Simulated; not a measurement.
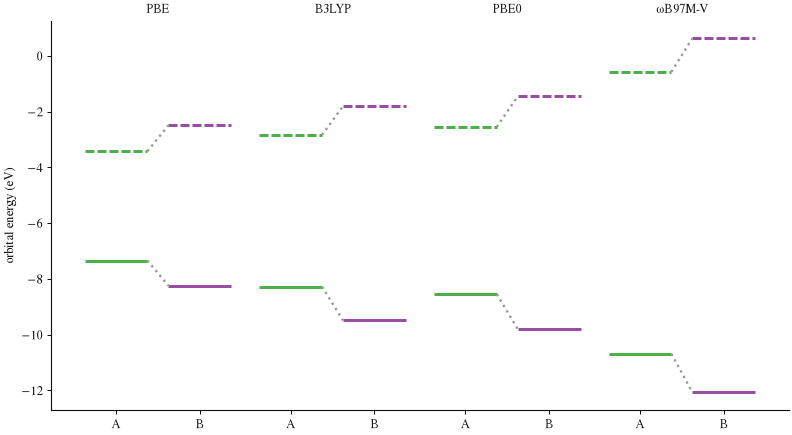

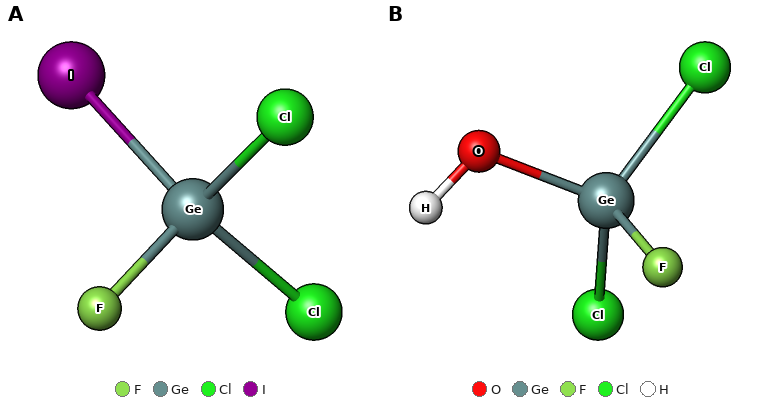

One change: A, GeICl₂F (SMILES [F][Ge]([Cl])([Cl])[I]), becomes B, GeHOCl₂F (SMILES [OH][Ge]([F])([Cl])[Cl]). I on Ge is replaced by OH. HOMO (solid) and LUMO (dashed) computed in def2-TZVPP at PBE0-D4/def2-TZVP geometries, both minima by their frequencies, gas phase. Empty levels above zero depend strongly on the basis.

Q: What does the change do to HOMO and LUMO?

A: PBE: the HOMO falls by 0.90 eV, the LUMO rises by 0.93 eV, and the separation goes from 3.92 to 5.75 eV. B3LYP: the HOMO falls by 1.21 eV, the LUMO rises by 1.03 eV, and the separation goes from 5.44 to 7.69 eV. PBE0: the HOMO falls by 1.25 eV, the LUMO rises by 1.10 eV, and the separation goes from 6.00 to 8.34 eV. ωB97M-V: the HOMO falls by 1.38 eV, the LUMO rises by 1.20 eV, and the separation goes from 10.12 to 12.70 eV.

Q: Do the functionals agree on the effect?

A: They agree on the direction for both levels; the HOMO shift lies between −1.38 and −0.90 eV and the LUMO shift between 0.93 and 1.20 eV, while the separations themselves differ by up to 6.9 eV between functionals.

Note: core potentials past krypton; spin-orbit coupling is left out, and with I it can shift these values.
